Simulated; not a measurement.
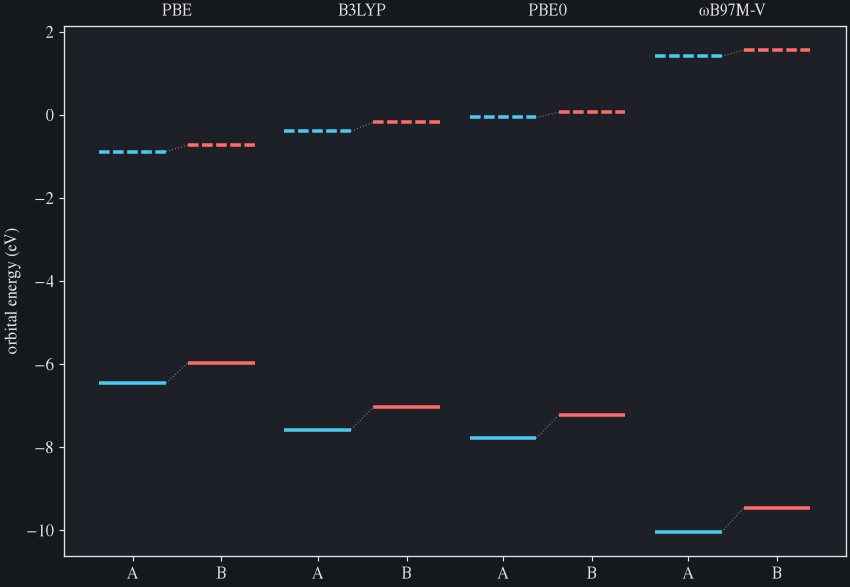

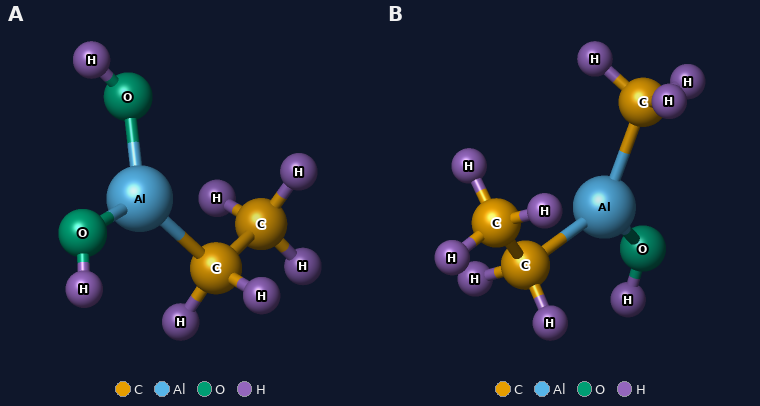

One change: A, C₂H₇AlO₂ (SMILES C[CH2][Al]([OH])[OH]), becomes B, C₃H₉AlO (SMILES C[CH2][Al]([CH3])[OH]). OH on Al is replaced by CH₃. HOMO (solid) and LUMO (dashed) computed in def2-TZVPP at PBE0-D4/def2-TZVP geometries, both minima by their frequencies, gas phase. Empty levels above zero depend strongly on the basis.

### What does the change do to HOMO and LUMO?

PBE: the HOMO rises by 0.49 eV, the LUMO rises by 0.16 eV, and the separation goes from 5.57 to 5.24 eV. B3LYP: the HOMO rises by 0.54 eV, the LUMO rises by 0.21 eV, and the separation goes from 7.19 to 6.86 eV. PBE0: the HOMO rises by 0.55 eV, the LUMO rises by 0.13 eV, and the separation goes from 7.72 to 7.30 eV. ωB97M-V: the HOMO rises by 0.59 eV, the LUMO rises by 0.14 eV, and the separation goes from 11.45 to 11.01 eV.

### Do the functionals agree on the effect?

They agree on the direction for both levels; the HOMO shift lies between 0.49 and 0.59 eV and the LUMO shift between 0.13 and 0.21 eV, while the separations themselves differ by up to 5.9 eV between functionals.

Caveats: one conformer of each flexible molecule.
